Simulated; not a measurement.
## Run report: C2H8BBrO, molecular dynamics (part 1 of 5)

C2H8BBrO, computed with RKS revPBE-D4/def2-SVP.

It belongs to a series of runs on one base structure; here: dynamics from the highest image of the converged band. Figures and captions count atoms from 1; the log counts them from 0 in places.

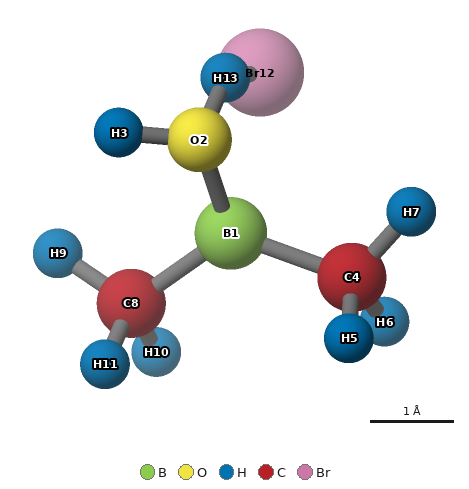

The input geometry (ball-and-stick view, seen at a tilt; atoms are numbered from 1 in the order of the input).

**The input**
```yaml
crystal:
  periodic: [false, false, false]
  atoms:
    - { symbol: B, position_ang: [-0.002716, 0.191009, -0.02323] }
    - { symbol: O, position_ang: [0.094405, -0.167765, 1.461104] }
    - { symbol: H, position_ang: [-0.778537, -0.47846, 1.77739] }
    - { symbol: C, position_ang: [1.399841, 0.240445, -0.730121] }
    - { symbol: H, position_ang: [1.675792, -0.802774, -1.012087] }
    - { symbol: H, position_ang: [1.371548, 0.832737, -1.6654] }
    - { symbol: H, position_ang: [2.207521, 0.633133, -0.082927] }
    - { symbol: C, position_ang: [-1.37128, -0.162923, -0.722305] }
    - { symbol: H, position_ang: [-2.266258, 0.05008, -0.102576] }
    - { symbol: H, position_ang: [-1.486765, 0.374895, -1.68352] }
    - { symbol: H, position_ang: [-1.376763, -1.252089, -0.963036] }
    - { symbol: Br, position_ang: [-0.257568, 2.558911, 0.907393] }
    - { symbol: H, position_ang: [0.039077, 1.038402, 1.657614] }
basis:
  gaussian: { orbitals: def2-SVP }
hamiltonian:
  xc: revpbe
  dispersion: d4
md:
  timestep: 0.5
  n_steps: 200
  ensemble: nve
  temperature: 100.0
  initial_velocities: maxwell_boltzmann
  seed: 5796
```

Launched with:
```bash
dft run input.yaml --threads 4 --pin off --max-ram 5120MiB --backend cpu --events-out ev --progress --plain --runs-dir out
```

**Log**
```
Engine: dft, x86_64-unknown-linux-gnu
Functional definition: revPBE
  parameter kappa = 1.245
  parameter beta = 0.06672455060314922
  exchange = pbe_x(kappa = kappa, mu = beta*pi^2/3)
  correlation = pbe_c(beta = beta)
1422 factors; their error is unknown
mean field evaluation 1: about -74942.6714 eV, gradient 7.6e1 eV
mean field evaluation 2: about -74920.3374 eV, gradient 1.2e2 eV
mean field evaluation 4: about -74955.8142 eV, gradient 8.3e0 eV
mean field evaluation 8: about -74955.9680 eV, gradient 1.9e-1 eV
mean field evaluation 16: about -74955.8826 eV, gradient 4.7e-4 eV
mean field -74955.88259752 eV, -2754.5778785368 hartree, gradient 7.3e-5 eV, S^2 0.000000; 0 other end points of the search recorded, 0 dependent functions left out
the calculation of the forces begins
reference -74955.88264229 eV, -2754.5778801821 hartree; 34, 34 occupied and 94, 94 virtual orbitals, 1422 factors
md step     0: t =     0.00 fs  T =   100.0 K  F+E_penalty+E_count = -74956.71878985 eV  E_kin = 0.142186 eV  conserved = -74956.57660385 eV  (29 SCF iters)
these checks for a lower state are left out or cut short: starts, cluster_reference, orbital_swaps, neighbouring_geometries, increment
1422 factors; their error is unknown
mean field -74955.87940535 eV, -2754.5777612269 hartree, gradient 1.9e-5 eV, S^2 0.000000; 0 other end points of the search recorded, 0 dependent functions left out
the calculation of the forces begins
reference -74955.87945012 eV, -2754.5777628722 hartree; 34, 34 occupied and 94, 94 virtual orbitals, 1422 factors
md step     1: t =     0.50 fs  T =    98.1 K  F+E_penalty+E_count = -74956.71597085 eV  E_kin = 0.139419 eV  conserved = -74956.57655145 eV  (31 SCF iters, 3 dispersion substeps)
[... from here on the SCF iterations and repeated set-up lines of each step are left out, up to the last step ...]
md step     2: t =     1.00 fs  T =    92.6 K  F+E_penalty+E_count = -74956.70805538 eV  E_kin = 0.131640 eV  conserved = -74956.57641492 eV  (31 SCF iters, 3 dispersion substeps)
md step     3: t =     1.50 fs  T =    85.1 K  F+E_penalty+E_count = -74956.69717767 eV  E_kin = 0.120939 eV  conserved = -74956.57623869 eV  (30 SCF iters, 3 dispersion substeps)
md step     4: t =     2.00 fs  T =    77.4 K  F+E_penalty+E_count = -74956.68609704 eV  E_kin = 0.110018 eV  conserved = -74956.57607882 eV  (31 SCF iters, 3 dispersion substeps)
md step     5: t =     2.50 fs  T =    71.3 K  F+E_penalty+E_count = -74956.67732013 eV  E_kin = 0.101336 eV  conserved = -74956.57598411 eV  (31 SCF iters, 3 dispersion substeps)
md step     6: t =     3.00 fs  T =    67.8 K  F+E_penalty+E_count = -74956.67233585 eV  E_kin = 0.096356 eV  conserved = -74956.57597978 eV  (31 SCF iters, 3 dispersion substeps)
md step     7: t =     3.50 fs  T =    66.9 K  F+E_penalty+E_count = -74956.67122098 eV  E_kin = 0.095162 eV  conserved = -74956.57605917 eV  (31 SCF iters, 3 dispersion substeps)
md step     8: t =     4.00 fs  T =    67.9 K  F+E_penalty+E_count = -74956.67274123 eV  E_kin = 0.096554 eV  conserved = -74956.57618731 eV  (31 SCF iters, 3 dispersion substeps)
md step     9: t =     4.50 fs  T =    69.3 K  F+E_penalty+E_count = -74956.67488838 eV  E_kin = 0.098572 eV  conserved = -74956.57631683 eV  (31 SCF iters, 3 dispersion substeps)
md step    10: t =     5.00 fs  T =    69.8 K  F+E_penalty+E_count = -74956.67563439 eV  E_kin = 0.099232 eV  conserved = -74956.57640196 eV  (31 SCF iters, 3 dispersion substeps)
md step    11: t =     5.50 fs  T =    68.4 K  F+E_penalty+E_count = -74956.67364793 eV  E_kin = 0.097234 eV  conserved = -74956.57641429 eV  (30 SCF iters, 3 dispersion substeps)
md step    12: t =     6.00 fs  T =    65.0 K  F+E_penalty+E_count = -74956.66874512 eV  E_kin = 0.092396 eV  conserved = -74956.57634947 eV  (31 SCF iters, 3 dispersion substeps)
md step    13: t =     6.50 fs  T =    60.3 K  F+E_penalty+E_count = -74956.66195852 eV  E_kin = 0.085731 eV  conserved = -74956.57622757 eV  (31 SCF iters, 3 dispersion substeps)
md step    14: t =     7.00 fs  T =    55.7 K  F+E_penalty+E_count = -74956.65521766 eV  E_kin = 0.079130 eV  conserved = -74956.57608740 eV  (31 SCF iters, 3 dispersion substeps)
md step    15: t =     7.50 fs  T =    52.6 K  F+E_penalty+E_count = -74956.65073967 eV  E_kin = 0.074766 eV  conserved = -74956.57597401 eV  (31 SCF iters, 3 dispersion substeps)
md step    16: t =     8.00 fs  T =    52.3 K  F+E_penalty+E_count = -74956.65031704 eV  E_kin = 0.074392 eV  conserved = -74956.57592550 eV  (31 SCF iters, 3 dispersion substeps)
md step    17: t =     8.50 fs  T =    55.4 K  F+E_penalty+E_count = -74956.65472297 eV  E_kin = 0.078763 eV  conserved = -74956.57595957 eV  (30 SCF iters, 3 dispersion substeps)
md step    18: t =     9.00 fs  T =    61.4 K  F+E_penalty+E_count = -74956.66343578 eV  E_kin = 0.087368 eV  conserved = -74956.57606728 eV  (31 SCF iters, 3 dispersion substeps)
md step    19: t =     9.50 fs  T =    69.3 K  F+E_penalty+E_count = -74956.67478097 eV  E_kin = 0.098565 eV  conserved = -74956.57621629 eV  (31 SCF iters, 3 dispersion substeps)
md step    20: t =    10.00 fs  T =    77.4 K  F+E_penalty+E_count = -74956.68644420 eV  E_kin = 0.110084 eV  conserved = -74956.57635979 eV  (31 SCF iters, 3 dispersion substeps)
md step    21: t =    10.50 fs  T =    84.2 K  F+E_penalty+E_count = -74956.69618748 eV  E_kin = 0.119732 eV  conserved = -74956.57645547 eV  (31 SCF iters, 3 dispersion substeps)
md step    22: t =    11.00 fs  T =    88.6 K  F+E_penalty+E_count = -74956.70251795 eV  E_kin = 0.126041 eV  conserved = -74956.57647676 eV  (31 SCF iters, 3 dispersion substeps)
md step    23: t =    11.50 fs  T =    90.5 K  F+E_penalty+E_count = -74956.70510417 eV  E_kin = 0.128683 eV  conserved = -74956.57642137 eV  (31 SCF iters, 3 dispersion substeps)
md step    24: t =    12.00 fs  T =    90.4 K  F+E_penalty+E_count = -74956.70481204 eV  E_kin = 0.128501 eV  conserved = -74956.57631144 eV  (31 SCF iters, 3 dispersion substeps)
md step    25: t =    12.50 fs  T =    89.4 K  F+E_penalty+E_count = -74956.70335869 eV  E_kin = 0.127173 eV  conserved = -74956.57618619 eV  (31 SCF iters, 3 dispersion substeps)
md step    26: t =    13.00 fs  T =    89.0 K  F+E_penalty+E_count = -74956.70270248 eV  E_kin = 0.126615 eV  conserved = -74956.57608770 eV  (31 SCF iters, 3 dispersion substeps)
md step    27: t =    13.50 fs  T =    90.3 K  F+E_penalty+E_count = -74956.70438401 eV  E_kin = 0.128337 eV  conserved = -74956.57604670 eV  (31 SCF iters, 3 dispersion substeps)
md step    28: t =    14.00 fs  T =    93.5 K  F+E_penalty+E_count = -74956.70905013 eV  E_kin = 0.132979 eV  conserved = -74956.57607137 eV  (31 SCF iters, 3 dispersion substeps)
md step    29: t =    14.50 fs  T =    98.6 K  F+E_penalty+E_count = -74956.71632239 eV  E_kin = 0.140175 eV  conserved = -74956.57614704 eV  (31 SCF iters, 3 dispersion substeps)
md step    30: t =    15.00 fs  T =   104.6 K  F+E_penalty+E_count = -74956.72501724 eV  E_kin = 0.148772 eV  conserved = -74956.57624524 eV  (31 SCF iters, 3 dispersion substeps)
md step    31: t =    15.50 fs  T =   110.6 K  F+E_penalty+E_count = -74956.73358633 eV  E_kin = 0.157251 eV  conserved = -74956.57633552 eV  (31 SCF iters, 3 dispersion substeps)
md step    32: t =    16.00 fs  T =   115.5 K  F+E_penalty+E_count = -74956.74059844 eV  E_kin = 0.164205 eV  conserved = -74956.57639333 eV  (31 SCF iters, 3 dispersion substeps)
md step    33: t =    16.50 fs  T =   118.7 K  F+E_penalty+E_count = -74956.74513493 eV  E_kin = 0.168732 eV  conserved = -74956.57640305 eV  (31 SCF iters, 3 dispersion substeps)
md step    34: t =    17.00 fs  T =   120.0 K  F+E_penalty+E_count = -74956.74704528 eV  E_kin = 0.170686 eV  conserved = -74956.57635884 eV  (30 SCF iters, 3 dispersion substeps)
md step    35: t =    17.50 fs  T =   120.1 K  F+E_penalty+E_count = -74956.74703948 eV  E_kin = 0.170773 eV  conserved = -74956.57626682 eV  (30 SCF iters, 3 dispersion substeps)
md step    36: t =    18.00 fs  T =   119.9 K  F+E_penalty+E_count = -74956.74658106 eV  E_kin = 0.170433 eV  conserved = -74956.57614813 eV  (30 SCF iters, 3 dispersion substeps)
md step    37: t =    18.50 fs  T =   120.6 K  F+E_penalty+E_count = -74956.74754360 eV  E_kin = 0.171506 eV  conserved = -74956.57603740 eV  (30 SCF iters, 3 dispersion substeps)
md step    38: t =    19.00 fs  T =   123.6 K  F+E_penalty+E_count = -74956.75166395 eV  E_kin = 0.175691 eV  conserved = -74956.57597333 eV  (30 SCF iters, 3 dispersion substeps)
md step    39: t =    19.50 fs  T =   129.4 K  F+E_penalty+E_count = -74956.75994022 eV  E_kin = 0.183957 eV  conserved = -74956.57598351 eV  (31 SCF iters, 3 dispersion substeps)
md step    40: t =    20.00 fs  T =   137.9 K  F+E_penalty+E_count = -74956.77220421 eV  E_kin = 0.196132 eV  conserved = -74956.57607226 eV  (30 SCF iters, 3 dispersion substeps)
md step    41: t =    20.50 fs  T =   148.3 K  F+E_penalty+E_count = -74956.78706509 eV  E_kin = 0.210850 eV  conserved = -74956.57621518 eV  (30 SCF iters, 3 dispersion substeps)
md step    42: t =    21.00 fs  T =   158.9 K  F+E_penalty+E_count = -74956.80228871 eV  E_kin = 0.225921 eV  conserved = -74956.57636739 eV  (29 SCF iters, 3 dispersion substeps)
md step    43: t =    21.50 fs  T =   168.1 K  F+E_penalty+E_count = -74956.81549277 eV  E_kin = 0.239013 eV  conserved = -74956.57647989 eV  (30 SCF iters, 3 dispersion substeps)
md step    44: t =    22.00 fs  T =   174.7 K  F+E_penalty+E_count = -74956.82491176 eV  E_kin = 0.248396 eV  conserved = -74956.57651621 eV  (30 SCF iters, 3 dispersion substeps)
md step    45: t =    22.50 fs  T =   178.3 K  F+E_penalty+E_count = -74956.82996423 eV  E_kin = 0.253499 eV  conserved = -74956.57646561 eV  (30 SCF iters, 3 dispersion substeps)
md step    46: t =    23.00 fs  T =   179.4 K  F+E_penalty+E_count = -74956.83142144 eV  E_kin = 0.255074 eV  conserved = -74956.57634712 eV  (30 SCF iters, 3 dispersion substeps)
md step    47: t =    23.50 fs  T =   179.3 K  F+E_penalty+E_count = -74956.83111462 eV  E_kin = 0.254911 eV  conserved = -74956.57620318 eV  (30 SCF iters, 3 dispersion substeps)
md step    48: t =    24.00 fs  T =   179.5 K  F+E_penalty+E_count = -74956.83127689 eV  E_kin = 0.255192 eV  conserved = -74956.57608477 eV  (30 SCF iters, 3 dispersion substeps)
md step    49: t =    24.50 fs  T =   181.3 K  F+E_penalty+E_count = -74956.83375308 eV  E_kin = 0.257721 eV  conserved = -74956.57603234 eV  (30 SCF iters, 3 dispersion substeps)
md step    50: t =    25.00 fs  T =   185.2 K  F+E_penalty+E_count = -74956.83936767 eV  E_kin = 0.263306 eV  conserved = -74956.57606129 eV  (30 SCF iters, 3 dispersion substeps)
md step    51: t =    25.50 fs  T =   191.0 K  F+E_penalty+E_count = -74956.84768013 eV  E_kin = 0.271523 eV  conserved = -74956.57615735 eV  (30 SCF iters, 3 dispersion substeps)
md step    52: t =    26.00 fs  T =   197.6 K  F+E_penalty+E_count = -74956.85719997 eV  E_kin = 0.280916 eV  conserved = -74956.57628356 eV  (30 SCF iters, 3 dispersion substeps)
md step    53: t =    26.50 fs  T =   203.7 K  F+E_penalty+E_count = -74956.86595743 eV  E_kin = 0.289562 eV  conserved = -74956.57639509 eV  (30 SCF iters, 3 dispersion substeps)
md step    54: t =    27.00 fs  T =   208.0 K  F+E_penalty+E_count = -74956.87220772 eV  E_kin = 0.295754 eV  conserved = -74956.57645370 eV  (30 SCF iters, 3 dispersion substeps)
md step    55: t =    27.50 fs  T =   210.0 K  F+E_penalty+E_count = -74956.87503434 eV  E_kin = 0.298595 eV  conserved = -74956.57643923 eV  (30 SCF iters, 3 dispersion substeps)
md step    56: t =    28.00 fs  T =   209.8 K  F+E_penalty+E_count = -74956.87467440 eV  E_kin = 0.298321 eV  conserved = -74956.57635333 eV  (30 SCF iters, 3 dispersion substeps)
md step    57: t =    28.50 fs  T =   208.4 K  F+E_penalty+E_count = -74956.87249049 eV  E_kin = 0.296271 eV  conserved = -74956.57621940 eV  (30 SCF iters, 3 dispersion substeps)
md step    58: t =    29.00 fs  T =   207.1 K  F+E_penalty+E_count = -74956.87060101 eV  E_kin = 0.294524 eV  conserved = -74956.57607696 eV  (30 SCF iters, 3 dispersion substeps)
md step    59: t =    29.50 fs  T =   207.7 K  F+E_penalty+E_count = -74956.87126095 eV  E_kin = 0.295292 eV  conserved = -74956.57596925 eV  (30 SCF iters, 3 dispersion substeps)
md step    60: t =    30.00 fs  T =   211.2 K  F+E_penalty+E_count = -74956.87616495 eV  E_kin = 0.300231 eV  conserved = -74956.57593356 eV  (30 SCF iters, 3 dispersion substeps)
md step    61: t =    30.50 fs  T =   217.9 K  F+E_penalty+E_count = -74956.88587037 eV  E_kin = 0.309884 eV  conserved = -74956.57598629 eV  (30 SCF iters, 3 dispersion substeps)
md step    62: t =    31.00 fs  T =   227.5 K  F+E_penalty+E_count = -74956.89955072 eV  E_kin = 0.323436 eV  conserved = -74956.57611489 eV  (30 SCF iters, 3 dispersion substeps)
md step    63: t =    31.50 fs  T =   238.4 K  F+E_penalty+E_count = -74956.91519831 eV  E_kin = 0.338918 eV  conserved = -74956.57628021 eV  (30 SCF iters, 3 dispersion substeps)
md step    64: t =    32.00 fs  T =   248.8 K  F+E_penalty+E_count = -74956.93024475 eV  E_kin = 0.353817 eV  conserved = -74956.57642778 eV  (30 SCF iters, 3 dispersion substeps)
md step    65: t =    32.50 fs  T =   257.3 K  F+E_penalty+E_count = -74956.94240814 eV  E_kin = 0.365901 eV  conserved = -74956.57650757 eV  (30 SCF iters, 3 dispersion substeps)
md step    66: t =    33.00 fs  T =   263.0 K  F+E_penalty+E_count = -74956.95046350 eV  E_kin = 0.373969 eV  conserved = -74956.57649452 eV  (30 SCF iters, 3 dispersion substeps)
md step    67: t =    33.50 fs  T =   266.0 K  F+E_penalty+E_count = -74956.95463120 eV  E_kin = 0.378233 eV  conserved = -74956.57639828 eV  (30 SCF iters, 3 dispersion substeps)
md step    68: t =    34.00 fs  T =   267.4 K  F+E_penalty+E_count = -74956.95641695 eV  E_kin = 0.380155 eV  conserved = -74956.57626167 eV  (30 SCF iters, 3 dispersion substeps)
md step    69: t =    34.50 fs  T =   268.5 K  F+E_penalty+E_count = -74956.95794841 eV  E_kin = 0.381806 eV  conserved = -74956.57614255 eV  (30 SCF iters, 3 dispersion substeps)
md step    70: t =    35.00 fs  T =   270.8 K  F+E_penalty+E_count = -74956.96108574 eV  E_kin = 0.384997 eV  conserved = -74956.57608834 eV  (29 SCF iters, 3 dispersion substeps)
md step    71: t =    35.50 fs  T =   274.7 K  F+E_penalty+E_count = -74956.96669087 eV  E_kin = 0.390575 eV  conserved = -74956.57611599 eV  (30 SCF iters, 3 dispersion substeps)
md step    72: t =    36.00 fs  T =   280.0 K  F+E_penalty+E_count = -74956.97435888 eV  E_kin = 0.398151 eV  conserved = -74956.57620816 eV  (30 SCF iters, 3 dispersion substeps)
md step    73: t =    36.50 fs  T =   285.8 K  F+E_penalty+E_count = -74956.98267626 eV  E_kin = 0.406351 eV  conserved = -74956.57632525 eV  (30 SCF iters, 3 dispersion substeps)
md step    74: t =    37.00 fs  T =   290.7 K  F+E_penalty+E_count = -74956.98982622 eV  E_kin = 0.413401 eV  conserved = -74956.57642541 eV  (30 SCF iters, 3 dispersion substeps)
md step    75: t =    37.50 fs  T =   293.8 K  F+E_penalty+E_count = -74956.99424292 eV  E_kin = 0.417763 eV  conserved = -74956.57647948 eV  (30 SCF iters, 3 dispersion substeps)
md step    76: t =    38.00 fs  T =   294.4 K  F+E_penalty+E_count = -74956.99507516 eV  E_kin = 0.418598 eV  conserved = -74956.57647702 eV  (30 SCF iters, 3 dispersion substeps)
md step    77: t =    38.50 fs  T =   292.5 K  F+E_penalty+E_count = -74956.99236126 eV  E_kin = 0.415937 eV  conserved = -74956.57642387 eV  (30 SCF iters, 3 dispersion substeps)
md step    78: t =    39.00 fs  T =   288.8 K  F+E_penalty+E_count = -74956.98694457 eV  E_kin = 0.410608 eV  conserved = -74956.57633677 eV  (31 SCF iters, 3 dispersion substeps)
md step    79: t =    39.50 fs  T =   284.1 K  F+E_penalty+E_count = -74956.98021191 eV  E_kin = 0.403974 eV  conserved = -74956.57623780 eV  (31 SCF iters, 3 dispersion substeps)
md step    80: t =    40.00 fs  T =   279.6 K  F+E_penalty+E_count = -74956.97373682 eV  E_kin = 0.397585 eV  conserved = -74956.57615138 eV  (30 SCF iters, 3 dispersion substeps)
md step    81: t =    40.50 fs  T =   276.3 K  F+E_penalty+E_count = -74956.96889005 eV  E_kin = 0.392791 eV  conserved = -74956.57609931 eV  (30 SCF iters, 3 dispersion substeps)
md step    82: t =    41.00 fs  T =   274.6 K  F+E_penalty+E_count = -74956.96648990 eV  E_kin = 0.390394 eV  conserved = -74956.57609602 eV  (30 SCF iters, 3 dispersion substeps)
md step    83: t =    41.50 fs  T =   274.6 K  F+E_penalty+E_count = -74956.96657606 eV  E_kin = 0.390432 eV  conserved = -74956.57614442 eV  (30 SCF iters, 3 dispersion substeps)
md step    84: t =    42.00 fs  T =   275.8 K  F+E_penalty+E_count = -74956.96838375 eV  E_kin = 0.392153 eV  conserved = -74956.57623074 eV  (29 SCF iters, 3 dispersion substeps)
md step    85: t =    42.50 fs  T =   277.3 K  F+E_penalty+E_count = -74956.97056049 eV  E_kin = 0.394231 eV  conserved = -74956.57632946 eV  (30 SCF iters, 3 dispersion substeps)
md step    86: t =    43.00 fs  T =   277.9 K  F+E_penalty+E_count = -74956.97157062 eV  E_kin = 0.395161 eV  conserved = -74956.57641002 eV  (30 SCF iters, 3 dispersion substeps)
md step    87: t =    43.50 fs  T =   276.9 K  F+E_penalty+E_count = -74956.97016808 eV  E_kin = 0.393720 eV  conserved = -74956.57644798 eV  (30 SCF iters, 3 dispersion substeps)
md step    88: t =    44.00 fs  T =   273.8 K  F+E_penalty+E_count = -74956.96577565 eV  E_kin = 0.389342 eV  conserved = -74956.57643358 eV  (31 SCF iters, 3 dispersion substeps)
md step    89: t =    44.50 fs  T =   268.8 K  F+E_penalty+E_count = -74956.95863672 eV  E_kin = 0.382262 eV  conserved = -74956.57637458 eV  (31 SCF iters, 3 dispersion substeps)
md step    90: t =    45.00 fs  T =   262.6 K  F+E_penalty+E_count = -74956.94968474 eV  E_kin = 0.373389 eV  conserved = -74956.57629534 eV  (31 SCF iters, 3 dispersion substeps)
md step    91: t =    45.50 fs  T =   256.0 K  F+E_penalty+E_count = -74956.94016855 eV  E_kin = 0.363942 eV  conserved = -74956.57622629 eV  (31 SCF iters, 3 dispersion substeps)
md step    92: t =    46.00 fs  T =   249.7 K  F+E_penalty+E_count = -74956.93118195 eV  E_kin = 0.354990 eV  conserved = -74956.57619202 eV  (30 SCF iters, 3 dispersion substeps)
md step    93: t =    46.50 fs  T =   244.1 K  F+E_penalty+E_count = -74956.92328485 eV  E_kin = 0.347083 eV  conserved = -74956.57620150 eV  (31 SCF iters, 3 dispersion substeps)
md step    94: t =    47.00 fs  T =   239.2 K  F+E_penalty+E_count = -74956.91636149 eV  E_kin = 0.340116 eV  conserved = -74956.57624591 eV  (31 SCF iters, 3 dispersion substeps)
md step    95: t =    47.50 fs  T =   234.5 K  F+E_penalty+E_count = -74956.90974080 eV  E_kin = 0.333434 eV  conserved = -74956.57630661 eV  (31 SCF iters, 3 dispersion substeps)
md step    96: t =    48.00 fs  T =   229.4 K  F+E_penalty+E_count = -74956.90247754 eV  E_kin = 0.326113 eV  conserved = -74956.57636429 eV  (31 SCF iters, 3 dispersion substeps)
md step    97: t =    48.50 fs  T =   223.1 K  F+E_penalty+E_count = -74956.89365564 eV  E_kin = 0.317251 eV  conserved = -74956.57640467 eV  (31 SCF iters, 3 dispersion substeps)
md step    98: t =    49.00 fs  T =   215.4 K  F+E_penalty+E_count = -74956.88262161 eV  E_kin = 0.306202 eV  conserved = -74956.57641931 eV  (31 SCF iters, 3 dispersion substeps)
md step    99: t =    49.50 fs  T =   205.9 K  F+E_penalty+E_count = -74956.86913067 eV  E_kin = 0.292727 eV  conserved = -74956.57640362 eV  (31 SCF iters, 3 dispersion substeps)
md step   100: t =    50.00 fs  T =   194.9 K  F+E_penalty+E_count = -74956.85342839 eV  E_kin = 0.277072 eV  conserved = -74956.57635614 eV  (30 SCF iters, 3 dispersion substeps)
md step   101: t =    50.50 fs  T =   182.9 K  F+E_penalty+E_count = -74956.83627594 eV  E_kin = 0.259996 eV  conserved = -74956.57628029 eV  (30 SCF iters, 3 dispersion substeps)
md step   102: t =    51.00 fs  T =   170.7 K  F+E_penalty+E_count = -74956.81888934 eV  E_kin = 0.242702 eV  conserved = -74956.57618723 eV  (30 SCF iters, 3 dispersion substeps)
md step   103: t =    51.50 fs  T =   159.4 K  F+E_penalty+E_count = -74956.80274822 eV  E_kin = 0.226650 eV  conserved = -74956.57609820 eV  (31 SCF iters, 3 dispersion substeps)
```

The revPBE-D4/def2-SVP dynamics run behind this (13 atoms in its input) needed 1.7 min of wall time on 4 threads of AMD EPYC 9R45 (Zen 5), with a peak memory of 0.2 GiB. The host was shared, so the time is rough. The program was a development build.
